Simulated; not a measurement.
# Hf2NbN2: one candidate of a structure search

The task: take a trial cell of Hf2NbN2 to zero force and stress.

Program: an electronic-structure code. Level of theory: DFT PBE, scalar-relativistic, plane waves, PAW. These are calculated values, not measurements.

1 further run of the same task is left out (set aside as unsound or not needed). Runs told in other sessions of the task aren't counted.

## 1. Starting point

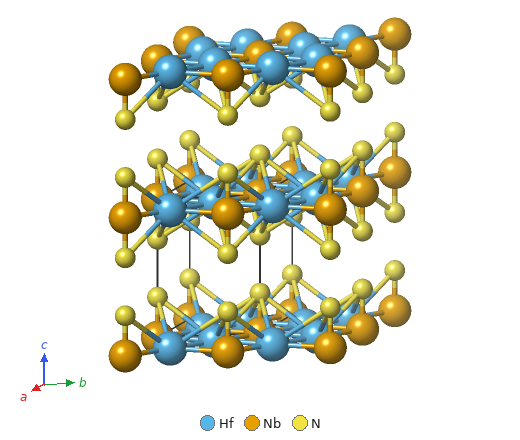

Start, viewed slightly off an axis; hafnium blue, niobium amber, nitrogen yellow. 2×2×2 cells are drawn. Atoms on the faces are drawn again on the opposite ones.

Coordinates:

```
CELL_PARAMETERS angstrom
4.09646 0.00000 0.00000
-2.04823 3.54764 0.00000
0.00000 0.00000 5.49760
ATOMIC_POSITIONS crystal
Hf 0.33333 0.66667 0.00000
Hf 0.66667 0.33333 0.00000
Nb 0.00000 0.00000 0.00000
N 0.00000 0.00000 0.70951
N 0.00000 0.00000 0.29049
```

Recipe of the guess: random cell by space group and Wyckoff sites (P6/mmm, No. 191). Its size is a rough estimate.

## 2. A first look at the guess

File input.yaml:

```yaml
crystal:
  lattice:
    - [4.09646207, 0.0, 0.0]
    - [-2.04823103, 3.54764022, 0.0]
    - [0.0, 0.0, 5.49759945]
  atoms:
    - { symbol: Hf, position: [0.33333333, 0.66666667, 0.0] }
    - { symbol: Hf, position: [0.66666667, 0.33333333, 0.0] }
    - { symbol: Nb, position: [0.0, 0.0, 0.0] }
    - { symbol: "N", position: [0.0, 0.0, 0.70951097] }
    - { symbol: "N", position: [0.0, 0.0, 0.29048903] }
basis:
  ecutwfc: 420
kpoints:
  mp_grid: { grid: [6, 6, 4] }
hamiltonian:
  xc: pbe
scf:
  occupations: { method: gaussian, width: 0.1 }
  lower_state_search: "off"
output:
  forces: true
  stress: true
  eigenvalues: true
```

Launch:

```console
> dft run input.yaml --threads 1 --pin off --max-ram 2560MiB --backend cpu --events-out ev --progress --plain --runs-dir out
```

Standard output, cut to the lines that bear on the results:

```text
Warning: RAYON_NUM_THREADS=1 ignored (pool sized by the plan → 1); use --threads N
[...]
Pseudopotentials: kind: paw
Pseudopotential: Hf, paw, valence charge 26, recommended cutoff 420 eV (normal), Hf.paw
Pseudopotential: Nb, paw, valence charge 13, recommended cutoff 420 eV (normal), Nb.paw
Pseudopotential: N, paw, valence charge 5, recommended cutoff 420 eV (normal), N.paw
Functional definition: PBE
[...]
Crystal: 5 atoms, lattice volume = 79.895 Å³
Basis set: ecut = 420 eV, 1567 PW (Γ), exchange–correlation on 60×60×80 points (8 copies of the dense FFT grid, shifted against one another)
Bands: 45, of which v1, the nominal top of the filled ones, is band 38 counted from 1 (37 counted from 0)
Symmetry: 24 space group operations
[...]
SCF converged after 8 iterations
Free energy (F): -36741.726429 eV
[...]
E sigma→0 (E₀):  -36741.720504 eV
Entropy (-TS):   -0.011850 eV (-2.370 meV/atom)
Fermi energy:    16.051131 eV
[...]
--- Forces (eV/Å), atoms counted from 1 ---
  atom   1  Hf    -0.00000000    -0.00000000     0.00000000
  atom   2  Hf    -0.00000000     0.00000000     0.00000000
  atom   3  Nb    -0.00000000     0.00000000     0.00000000
  atom   4  N      0.00000000     0.00000000   -14.54499652
  atom   5  N      0.00000000    -0.00000000    14.54499652
[...]
--- Stress (GPa, compression-positive) ---
       99.576321      -0.000000       0.000000
       -0.000000      99.576321       0.000000
        0.000000       0.000000      93.463897
  P = ⅓ Tr σ = 97.5388 GPa (975.388 kbar)
--- Band table (eV; the first three rows and the last of 21) ---
[...]
```

Run time: 5.8 s. Hardware: 1 thread of Intel Xeon at 2.70GHz, shared host; peak memory 0.42 GiB.

From the probe: pressure 97.5 GPa, largest force 14.54 eV/Å, gap on this mesh none (metal). A cheap, loose relaxation comes first.

(Part 1 of 3 ends here.)
